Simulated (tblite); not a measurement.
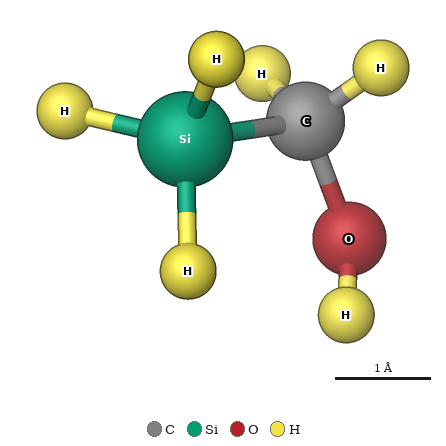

*The input geometry (ball-and-stick view, seen at a tilt).*

# Run report: CH6OSi, geometry relaxation

System: CH6OSi, SMILES OC[SiH3].
Method: GFN2-xTB geometry optimisation, gas phase (tblite 0.8.0).

Input file:
```
{"job": {"kind": "relax", "xc": "GFN2-xTB", "basis": "xTB"}, "charge": 0, "multiplicity": 1}
C      0.399948     0.003035    -0.961968
Si    -0.316083    -0.535961     0.662568
O      0.230535    -0.982447    -1.922201
H     -0.089742     0.871457    -1.242795
H      1.421750     0.183277    -0.818083
H      0.641339    -0.340646     1.701590
H     -1.489012     0.174969     0.916547
H     -0.617418    -1.959716     0.567743
H      0.104601    -1.916617    -1.726327
```

The first line tells a small driver script what to run in tblite; the rest is the geometry in Å.

Machine: 1 CPU thread, shared host.

Launched with:
```bash
OMP_NUM_THREADS=1 python <driver script> task.json out
```

Output:
```
step      E/eV     max force
  0    -298.04617    2.763
  1    -298.30052    1.337
  2    -298.40369    0.613
  3    -298.44070    0.485
  4    -298.45773    0.339
  5    -298.46599    0.211
  6    -298.47039    0.171
  7    -298.47443    0.195
  8    -298.47816    0.185
  9    -298.48199    0.230
 10    -298.48586    0.233
 11    -298.48973    0.158
 12    -298.49307    0.151
 13    -298.49560    0.158
 14    -298.49797    0.202
 15    -298.50105    0.212
 16    -298.50533    0.323
 17    -298.51046    0.321
 18    -298.51525    0.225
 19    -298.51883    0.168
 20    -298.51911    0.402
 21    -298.52250    0.234
 22    -298.52370    0.126
 23    -298.52473    0.067
 24    -298.52505    0.062
 25    -298.52588    0.091
 26    -298.52672    0.104
 27    -298.52760    0.086
 28    -298.52819    0.096
 29    -298.52875    0.084
 30    -298.52937    0.077
 31    -298.52994    0.067
 32    -298.53037    0.076
 33    -298.53076    0.075
 34    -298.53125    0.066
 35    -298.53192    0.066
 36    -298.53256    0.057
 37    -298.53292    0.057
 38    -298.53313    0.044
 39    -298.53343    0.064
 40    -298.53397    0.079
 41    -298.53510    0.104
 42    -298.53637    0.180
 43    -298.53757    0.170
 44    -298.53892    0.122
 45    -298.54063    0.149
 46    -298.54342    0.186
 47    -298.54654    0.230
 48    -298.54987    0.179
 49    -298.55196    0.197
 50    -298.55357    0.192
 51    -298.55648    0.125
 52    -298.55874    0.106
 53    -298.56216    0.117
 54    -298.56306    0.195
 55    -298.56449    0.116
 56    -298.56571    0.113
 57    -298.56704    0.083
 58    -298.56776    0.075
 59    -298.56834    0.134
 60    -298.56894    0.080
 61    -298.56947    0.064
 62    -298.56983    0.059
 63    -298.57005    0.044
 64    -298.57020    0.028
 65    -298.57028    0.025
 66    -298.57037    0.039
 67    -298.57052    0.044
 68    -298.57067    0.037
 69    -298.57077    0.017
 70    -298.57080    0.012
 71    -298.57081    0.010
 72    -298.57083    0.015
 73    -298.57086    0.018
 74    -298.57088    0.013
 75    -298.57090    0.011
 76    -298.57091    0.011
 77    -298.57092    0.011
 78    -298.57093    0.009
 79    -298.57094    0.004
```

Trajectory as extended XYZ (Å, eV, eV/Å), 28 frames, from step=0 to step=79:
```
9
Properties=species:S:1:pos:R:3:forces:R:3 step=0 energy=-298.04617
C     0.3999    0.0030   -0.9620   -0.1920  -1.9260   1.1830
Si   -0.3161   -0.5360    0.6626    0.1900  -1.0950   0.7250
O     0.2305   -0.9824   -1.9222   -0.2240  -0.2050  -2.7460
H    -0.0897    0.8715   -1.2428   -0.7660   1.6520  -1.0870
H     1.4217    0.1833   -0.8181    1.8060   0.5290  -0.0760
H     0.6413   -0.3406    1.7016    0.5170   0.1310   0.6320
H    -1.4890    0.1750    0.9165   -1.4130   0.7960   0.3670
H    -0.6174   -1.9597    0.5677   -0.0390  -0.2190  -0.0060
H     0.1046   -1.9166   -1.7263    0.1220   0.3380   1.0080
9
Properties=species:S:1:pos:R:3:forces:R:3 step=3 energy=-298.44070
C     0.3997   -0.0391   -0.9595    0.0720   0.1270  -0.2730
Si   -0.3306   -0.5718    0.7099   -0.1120   0.1460   0.0050
O     0.2222   -0.9840   -2.0199    0.0060   0.2140   0.1420
H    -0.0963    0.8978   -1.2780    0.2900  -0.3780  -0.0930
H     1.4744    0.1981   -0.8308   -0.2400  -0.1390  -0.2780
H     0.6687   -0.3339    1.7370    0.0650   0.0130   0.1930
H    -1.5428    0.2029    0.9333   -0.1180  -0.0160   0.1330
H    -0.6233   -1.9864    0.5698   -0.0960  -0.3300   0.1000
H     0.1140   -1.8863   -1.6847    0.1340   0.3620   0.0720
9
Properties=species:S:1:pos:R:3:forces:R:3 step=6 energy=-298.47039
C     0.4028   -0.0406   -0.9697   -0.0440  -0.0040   0.1420
Si   -0.3388   -0.5705    0.7161    0.0320  -0.0360  -0.0580
O     0.2200   -0.9676   -2.0291   -0.0610   0.0370   0.0060
H    -0.0776    0.8814   -1.2957    0.0180   0.1280  -0.1120
H     1.4699    0.1890   -0.8563    0.0760  -0.0790  -0.1020
H     0.6733   -0.3328    1.7550   -0.1540  -0.0330  -0.0540
H    -1.5601    0.2043    0.9481    0.0430  -0.1060   0.0770
H    -0.6311   -2.0100    0.5805   -0.0060   0.1050   0.1130
H     0.1275   -1.8558   -1.6718    0.0950  -0.0130  -0.0100
9
Properties=species:S:1:pos:R:3:forces:R:3 step=9 energy=-298.48199
C     0.4008   -0.0341   -0.9638    0.0650   0.0810  -0.2060
Si   -0.3403   -0.5720    0.7101   -0.0470   0.0090   0.0390
O     0.2069   -0.9547   -2.0263   -0.1660  -0.0900  -0.0620
H    -0.0625    0.8891   -1.3168    0.0160   0.1170   0.0600
H     1.4751    0.1711   -0.8825    0.0870   0.0020   0.0810
H     0.6519   -0.3373    1.7558    0.0050   0.0050   0.0450
H    -1.5602    0.1868    0.9669   -0.0470  -0.0290   0.0380
H    -0.6360   -2.0066    0.6034   -0.0050  -0.0020   0.0340
H     0.1502   -1.8448   -1.6699    0.0910  -0.0920  -0.0290
9
Properties=species:S:1:pos:R:3:forces:R:3 step=12 energy=-298.49307
C     0.4057   -0.0210   -0.9808   -0.0190  -0.0760  -0.0040
Si   -0.3455   -0.5704    0.7044    0.0370   0.1120  -0.0820
O     0.1670   -0.9522   -2.0319   -0.1110   0.0060   0.0690
H    -0.0425    0.9153   -1.3318    0.0990  -0.0620   0.0960
H     1.4922    0.1513   -0.9008   -0.1170  -0.0160   0.0250
H     0.6301   -0.3410    1.7640    0.0840   0.0380   0.0430
H    -1.5697    0.1644    0.9935   -0.0830   0.0360  -0.0240
H    -0.6419   -2.0039    0.6331    0.0140  -0.0490  -0.0530
H     0.1904   -1.8450   -1.6726    0.0960   0.0120  -0.0710
9
Properties=species:S:1:pos:R:3:forces:R:3 step=15 energy=-298.50105
C     0.4047   -0.0241   -0.9887   -0.0710  -0.0450   0.1700
Si   -0.3455   -0.5578    0.6970   -0.0600  -0.0940   0.1800
O     0.1272   -0.9525   -2.0281   -0.0420   0.0130   0.0020
H    -0.0203    0.9241   -1.3247   -0.0070  -0.0130  -0.0140
H     1.4889    0.1379   -0.9044    0.0220  -0.0950  -0.0490
H     0.6295   -0.3368    1.7709   -0.0110   0.0430  -0.0900
H    -1.5844    0.1574    1.0016    0.0310   0.0110  -0.0730
H    -0.6409   -2.0033    0.6393    0.0590   0.1270  -0.0640
H     0.2267   -1.8475   -1.6858    0.0790   0.0520  -0.0630
9
Properties=species:S:1:pos:R:3:forces:R:3 step=18 energy=-298.51525
C     0.3907   -0.0380   -0.9725    0.0600   0.1230  -0.0650
Si   -0.3545   -0.5474    0.7122   -0.0770  -0.0750   0.1310
O     0.0564   -0.9501   -2.0105    0.0310  -0.0410   0.0630
H     0.0154    0.9276   -1.3089   -0.1770   0.0460  -0.0160
H     1.4781    0.0960   -0.9167    0.1250  -0.1870   0.0060
H     0.6327   -0.3191    1.7675    0.0050   0.0710  -0.0030
H    -1.6043    0.1520    0.9975    0.0230   0.0400  -0.0340
H    -0.6279   -1.9851    0.6326    0.0070  -0.0600  -0.0040
H     0.2994   -1.8386   -1.7242    0.0030   0.0840  -0.0770
9
Properties=species:S:1:pos:R:3:forces:R:3 step=21 energy=-298.52250
C     0.3891   -0.0351   -0.9655    0.0180  -0.0380   0.0230
Si   -0.3646   -0.5505    0.7303    0.1040   0.0650  -0.2000
O     0.0283   -0.9481   -1.9969   -0.0590   0.1430  -0.0250
H     0.0133    0.9319   -1.3055   -0.0220  -0.0250   0.0520
H     1.4847    0.0549   -0.9248   -0.0420  -0.0280   0.0360
H     0.6346   -0.3022    1.7665    0.0020   0.0540   0.0620
H    -1.6123    0.1552    0.9923   -0.0220   0.0420   0.0060
H    -0.6213   -1.9853    0.6295   -0.0190  -0.1200   0.0390
H     0.3342   -1.8235   -1.7488    0.0400  -0.0920   0.0040
9
Properties=species:S:1:pos:R:3:forces:R:3 step=24 energy=-298.52505
C     0.3893   -0.0362   -0.9644   -0.0050  -0.0270  -0.0080
Si   -0.3617   -0.5479    0.7243   -0.0050  -0.0450   0.0260
O     0.0167   -0.9461   -1.9931    0.0030  -0.0200  -0.0340
H     0.0132    0.9322   -1.2987    0.0150  -0.0100   0.0290
H     1.4838    0.0430   -0.9233    0.0030   0.0100   0.0020
H     0.6340   -0.2938    1.7691   -0.0500   0.0360  -0.0050
H    -1.6143    0.1576    0.9905    0.0520  -0.0030  -0.0190
H    -0.6199   -1.9902    0.6315    0.0100   0.0110   0.0420
H     0.3449   -1.8212   -1.7589   -0.0220   0.0480  -0.0320
9
Properties=species:S:1:pos:R:3:forces:R:3 step=27 energy=-298.52760
C     0.3885   -0.0445   -0.9619   -0.0060   0.0070  -0.0190
Si   -0.3596   -0.5567    0.7240   -0.0320  -0.0040   0.0730
O    -0.0013   -0.9407   -1.9960    0.0150   0.0280  -0.0280
H     0.0148    0.9292   -1.2820    0.0510   0.0140   0.0180
H     1.4838    0.0215   -0.9233   -0.0070   0.0360  -0.0280
H     0.6200   -0.2686    1.7726   -0.0030   0.0070   0.0120
H    -1.6043    0.1619    0.9815   -0.0100  -0.0130  -0.0190
H    -0.6148   -1.9983    0.6465    0.0130  -0.0060   0.0390
H     0.3588   -1.8064   -1.7844   -0.0200  -0.0700  -0.0470
9
Properties=species:S:1:pos:R:3:forces:R:3 step=30 energy=-298.52937
C     0.3882   -0.0507   -0.9633    0.0140   0.0090   0.0490
Si   -0.3592   -0.5638    0.7282    0.0210   0.0280  -0.0390
O    -0.0007   -0.9360   -2.0069    0.0300   0.0090   0.0200
H     0.0214    0.9289   -1.2702   -0.0140   0.0190  -0.0130
H     1.4829    0.0235   -0.9249    0.0120  -0.0280  -0.0180
H     0.6102   -0.2549    1.7780    0.0330  -0.0030   0.0250
H    -1.5980    0.1631    0.9741   -0.0760  -0.0030  -0.0080
H    -0.6113   -2.0054    0.6638    0.0130  -0.0150   0.0300
H     0.3525   -1.8074   -1.8016   -0.0330  -0.0170  -0.0470
9
Properties=species:S:1:pos:R:3:forces:R:3 step=33 energy=-298.53076
C     0.3900   -0.0527   -0.9596    0.0210  -0.0160  -0.0220
Si   -0.3592   -0.5651    0.7313    0.0000   0.0200   0.0010
O    -0.0016   -0.9302   -2.0103   -0.0120  -0.0170   0.0070
H     0.0258    0.9312   -1.2625    0.0040  -0.0330   0.0010
H     1.4850    0.0152   -0.9298    0.0180  -0.0100   0.0280
H     0.6068   -0.2433    1.7846   -0.0040  -0.0150  -0.0170
H    -1.6044    0.1622    0.9665   -0.0170  -0.0450  -0.0170
H    -0.6056   -2.0116    0.6813    0.0240   0.0480   0.0200
H     0.3490   -1.8084   -1.8244   -0.0350   0.0670  -0.0010
9
Properties=species:S:1:pos:R:3:forces:R:3 step=36 energy=-298.53256
C     0.3950   -0.0599   -0.9557   -0.0050   0.0050  -0.0480
Si   -0.3597   -0.5601    0.7349   -0.0210  -0.0050   0.0410
O    -0.0232   -0.9214   -2.0097   -0.0290   0.0260  -0.0200
H     0.0404    0.9303   -1.2501    0.0390  -0.0130   0.0030
H     1.4913   -0.0120   -0.9352   -0.0020   0.0030   0.0330
H     0.5986   -0.2252    1.7909   -0.0070   0.0140  -0.0170
H    -1.6210    0.1479    0.9537    0.0270  -0.0430  -0.0250
H    -0.5904   -2.0080    0.7134    0.0180   0.0110  -0.0060
H     0.3549   -1.7942   -1.8651   -0.0200   0.0000   0.0380
9
Properties=species:S:1:pos:R:3:forces:R:3 step=39 energy=-298.53343
C     0.3973   -0.0652   -0.9574   -0.0080   0.0140   0.0510
Si   -0.3589   -0.5602    0.7375    0.0270  -0.0140  -0.0370
O    -0.0298   -0.9139   -2.0166   -0.0150   0.0510  -0.0080
H     0.0517    0.9288   -1.2423    0.0030   0.0500  -0.0190
H     1.4938   -0.0190   -0.9321   -0.0020  -0.0420   0.0040
H     0.5922   -0.2134    1.7935    0.0150   0.0330   0.0010
H    -1.6249    0.1360    0.9422   -0.0290  -0.0040  -0.0110
H    -0.5801   -2.0073    0.7328    0.0150  -0.0360  -0.0190
H     0.3446   -1.7885   -1.8805   -0.0070  -0.0520   0.0380
9
Properties=species:S:1:pos:R:3:forces:R:3 step=42 energy=-298.53637
C     0.4023   -0.0661   -0.9555    0.0140   0.0030   0.0490
Si   -0.3524   -0.5637    0.7397    0.0040  -0.0110  -0.0700
O    -0.0340   -0.8861   -2.0332    0.0740  -0.1390   0.0880
H     0.0787    0.9369   -1.2351    0.0200   0.0620   0.0340
H     1.5002   -0.0435   -0.9132   -0.0170  -0.0410  -0.0670
H     0.5880   -0.1788    1.7942   -0.0210   0.0330  -0.0220
H    -1.6413    0.0974    0.9043   -0.0450   0.0170   0.0260
H    -0.5466   -2.0152    0.7653    0.0380  -0.0330  -0.0350
H     0.2910   -1.7834   -1.8894   -0.0670   0.1090  -0.0020
9
Properties=species:S:1:pos:R:3:forces:R:3 step=45 energy=-298.54063
C     0.4089   -0.0644   -0.9449    0.0390   0.0030  -0.1120
Si   -0.3497   -0.5651    0.7381   -0.0930   0.0020   0.0700
O    -0.0553   -0.8589   -2.0312   -0.0370   0.0130   0.0180
H     0.1222    0.9549   -1.2208    0.0950  -0.0590   0.0990
H     1.5056   -0.1006   -0.9040    0.0120   0.0630  -0.0670
H     0.5787   -0.1272    1.7868   -0.0890   0.0160  -0.0410
H    -1.6716    0.0468    0.8623    0.0320  -0.0100   0.0430
H    -0.4954   -2.0242    0.7942    0.0530   0.0100  -0.0460
H     0.2424   -1.7640   -1.9033   -0.0120  -0.0390   0.0360
9
Properties=species:S:1:pos:R:3:forces:R:3 step=48 energy=-298.54987
C     0.4265   -0.0699   -0.9371    0.0610  -0.0170  -0.0070
Si   -0.3549   -0.5727    0.7355   -0.0060   0.0110   0.0440
O    -0.1083   -0.8062   -2.0315   -0.0670   0.1560  -0.0400
H     0.2435    0.9852   -1.1703   -0.0450  -0.1710   0.0270
H     1.5146   -0.1965   -0.9094    0.1060   0.0190  -0.0320
H     0.5253   -0.0158    1.7680   -0.1080   0.0000   0.0130
H    -1.7217   -0.0599    0.7937    0.0290  -0.0110   0.0390
H    -0.3830   -2.0399    0.8584    0.0390   0.1020  -0.0760
H     0.1437   -1.7269   -1.9302   -0.0100  -0.0880   0.0310
9
Properties=species:S:1:pos:R:3:forces:R:3 step=51 energy=-298.55648
C     0.4433   -0.0817   -0.9341    0.0450  -0.0830   0.0820
Si   -0.3556   -0.5772    0.7351    0.0620   0.0240  -0.0400
O    -0.1316   -0.7709   -2.0382    0.0470   0.0010   0.0250
H     0.2960    0.9788   -1.1379   -0.0880   0.0250  -0.0290
H     1.5296   -0.2371   -0.9155    0.0380  -0.0510  -0.0450
H     0.4819    0.0409    1.7616   -0.0550   0.0240   0.0800
H    -1.7378   -0.1125    0.7610   -0.0120  -0.0020   0.0210
H    -0.3237   -2.0379    0.8945    0.0190   0.0470  -0.0770
H     0.0838   -1.7050   -1.9495   -0.0570   0.0140  -0.0180
9
Properties=species:S:1:pos:R:3:forces:R:3 step=54 energy=-298.56306
C     0.4734   -0.0958   -0.9232   -0.0350   0.0450  -0.0520
Si   -0.3495   -0.5819    0.7290    0.0340   0.0330   0.0570
O    -0.1376   -0.7260   -2.0409    0.0220  -0.1930  -0.0120
H     0.3439    0.9732   -1.1034    0.0390   0.0110  -0.0060
H     1.5546   -0.2905   -0.9245   -0.0180  -0.0070  -0.0070
H     0.4212    0.1133    1.7565   -0.0310   0.0080   0.1050
H    -1.7544   -0.1808    0.7200    0.0320  -0.0270  -0.0110
H    -0.2429   -2.0339    0.9154   -0.0050   0.0070  -0.0490
H    -0.0228   -1.6804   -1.9519   -0.0370   0.1240  -0.0250
9
Properties=species:S:1:pos:R:3:forces:R:3 step=57 energy=-298.56704
C     0.4812   -0.0919   -0.9295    0.0050  -0.0100   0.0180
Si   -0.3385   -0.5783    0.7273   -0.0260   0.0240  -0.0170
O    -0.1243   -0.7270   -2.0477   -0.0360   0.0270   0.0150
H     0.3624    0.9785   -1.1051    0.0030   0.0040  -0.0550
H     1.5619   -0.2930   -0.9298   -0.0130  -0.0070   0.0150
H     0.3947    0.1289    1.7722    0.0060   0.0020   0.0820
H    -1.7534   -0.2091    0.7159    0.0410  -0.0140  -0.0260
H    -0.2184   -2.0318    0.8923    0.0130  -0.0010  -0.0170
H    -0.0797   -1.6791   -1.9184    0.0060  -0.0250  -0.0150
9
Properties=species:S:1:pos:R:3:forces:R:3 step=60 energy=-298.56894
C     0.4839   -0.0905   -0.9293    0.0290   0.0040  -0.0190
Si   -0.3332   -0.5677    0.7309    0.0060  -0.0240   0.0170
O    -0.1335   -0.7222   -2.0443   -0.0230   0.0650   0.0390
H     0.3792    0.9804   -1.1153    0.0170  -0.0240  -0.0240
H     1.5622   -0.3098   -0.9287   -0.0390   0.0170  -0.0060
H     0.3828    0.1394    1.7939   -0.0390  -0.0300  -0.0120
H    -1.7549   -0.2351    0.7030    0.0110   0.0300  -0.0120
H    -0.1993   -2.0225    0.8837    0.0250   0.0050   0.0080
H    -0.1013   -1.6745   -1.9168    0.0140  -0.0440   0.0100
9
Properties=species:S:1:pos:R:3:forces:R:3 step=63 energy=-298.57005
C     0.4868   -0.0926   -0.9268   -0.0180   0.0080   0.0030
Si   -0.3340   -0.5673    0.7332    0.0430  -0.0020   0.0090
O    -0.1577   -0.7112   -2.0333   -0.0060  -0.0280  -0.0040
H     0.4010    0.9786   -1.1146   -0.0060   0.0130   0.0000
H     1.5588   -0.3300   -0.9380    0.0120  -0.0060  -0.0030
H     0.3634    0.1512    1.7997   -0.0190  -0.0220  -0.0010
H    -1.7561   -0.2462    0.6959   -0.0220   0.0310  -0.0210
H    -0.1824   -2.0184    0.8940    0.0180  -0.0120   0.0080
H    -0.0939   -1.6667   -1.9330   -0.0030   0.0200   0.0080
9
Properties=species:S:1:pos:R:3:forces:R:3 step=66 energy=-298.57037
C     0.4864   -0.0921   -0.9274    0.0050  -0.0020   0.0030
Si   -0.3297   -0.5690    0.7342   -0.0360   0.0020  -0.0160
O    -0.1594   -0.7116   -2.0330   -0.0090   0.0000   0.0020
H     0.4007    0.9793   -1.1156   -0.0040   0.0010   0.0050
H     1.5583   -0.3313   -0.9399    0.0100   0.0050  -0.0080
H     0.3557    0.1509    1.8051    0.0120  -0.0120   0.0130
H    -1.7524   -0.2416    0.6924    0.0080   0.0070  -0.0180
H    -0.1786   -2.0209    0.8935    0.0170   0.0020   0.0080
H    -0.0951   -1.6664   -1.9323   -0.0020  -0.0030   0.0100
9
Properties=species:S:1:pos:R:3:forces:R:3 step=69 energy=-298.57077
C     0.4863   -0.0898   -0.9278    0.0060   0.0000  -0.0060
Si   -0.3302   -0.5681    0.7326   -0.0060  -0.0140  -0.0070
O    -0.1588   -0.7161   -2.0305   -0.0020   0.0090   0.0080
H     0.3952    0.9807   -1.1198    0.0030  -0.0110   0.0060
H     1.5595   -0.3249   -0.9395   -0.0040   0.0070  -0.0150
H     0.3562    0.1386    1.8116    0.0090   0.0040   0.0090
H    -1.7501   -0.2324    0.6839   -0.0030  -0.0050  -0.0080
H    -0.1717   -2.0204    0.8880   -0.0080   0.0100   0.0020
H    -0.1006   -1.6704   -1.9213    0.0040  -0.0010   0.0100
9
Properties=species:S:1:pos:R:3:forces:R:3 step=72 energy=-298.57083
C     0.4869   -0.0896   -0.9279    0.0000  -0.0010   0.0040
Si   -0.3311   -0.5681    0.7319    0.0090   0.0100   0.0050
O    -0.1606   -0.7158   -2.0289   -0.0030  -0.0010  -0.0010
H     0.3971    0.9806   -1.1196   -0.0040   0.0050   0.0040
H     1.5597   -0.3248   -0.9421    0.0040  -0.0010  -0.0060
H     0.3562    0.1378    1.8119   -0.0010   0.0000  -0.0020
H    -1.7514   -0.2337    0.6831    0.0020  -0.0040  -0.0090
H    -0.1710   -2.0191    0.8882   -0.0080  -0.0080   0.0010
H    -0.1000   -1.6700   -1.9195    0.0010   0.0000   0.0040
9
Properties=species:S:1:pos:R:3:forces:R:3 step=75 energy=-298.57090
C     0.4873   -0.0893   -0.9280    0.0020   0.0050   0.0000
Si   -0.3297   -0.5681    0.7324    0.0000   0.0020   0.0040
O    -0.1615   -0.7164   -2.0278   -0.0030  -0.0070   0.0080
H     0.3948    0.9809   -1.1190   -0.0010   0.0050   0.0020
H     1.5602   -0.3231   -0.9461    0.0040   0.0020   0.0040
H     0.3571    0.1362    1.8142   -0.0030  -0.0030  -0.0080
H    -1.7501   -0.2326    0.6793    0.0100  -0.0040  -0.0040
H    -0.1741   -2.0202    0.8883   -0.0040   0.0020   0.0000
H    -0.0982   -1.6701   -1.9162   -0.0050  -0.0030  -0.0060
9
Properties=species:S:1:pos:R:3:forces:R:3 step=78 energy=-298.57093
C     0.4879   -0.0891   -0.9276    0.0010   0.0010  -0.0010
Si   -0.3286   -0.5681    0.7326    0.0000  -0.0090  -0.0030
O    -0.1627   -0.7166   -2.0263    0.0000  -0.0030   0.0050
H     0.3943    0.9813   -1.1176    0.0030  -0.0020  -0.0030
H     1.5609   -0.3227   -0.9467    0.0000   0.0040   0.0000
H     0.3566    0.1363    1.8144    0.0010   0.0020   0.0010
H    -1.7484   -0.2330    0.6754   -0.0010   0.0000   0.0000
H    -0.1743   -2.0204    0.8886   -0.0020   0.0040   0.0010
H    -0.0998   -1.6705   -1.9156   -0.0020   0.0040  -0.0020
9
Properties=species:S:1:pos:R:3:forces:R:3 step=79 energy=-298.57094
C     0.4881   -0.0891   -0.9275    0.0000   0.0000   0.0010
Si   -0.3285   -0.5682    0.7325    0.0000  -0.0040  -0.0010
O    -0.1631   -0.7163   -2.0260    0.0000  -0.0020   0.0020
H     0.3949    0.9814   -1.1173    0.0010  -0.0020  -0.0030
H     1.5611   -0.3228   -0.9469    0.0010   0.0030   0.0000
H     0.3563    0.1368    1.8141    0.0010   0.0010   0.0010
H    -1.7484   -0.2338    0.6749   -0.0020   0.0000   0.0000
H    -0.1741   -2.0202    0.8890   -0.0010  -0.0010   0.0010
H    -0.1003   -1.6704   -1.9158   -0.0010   0.0040   0.0000
```

Summary:

```csv
quantity,value
outcome,converged
total energy,−298.5709 eV
wall time,0.87 s
peak memory,0.18 GiB
```

Hardware used: one thread of Arm Neoverse N1. The machine was shared with other jobs.
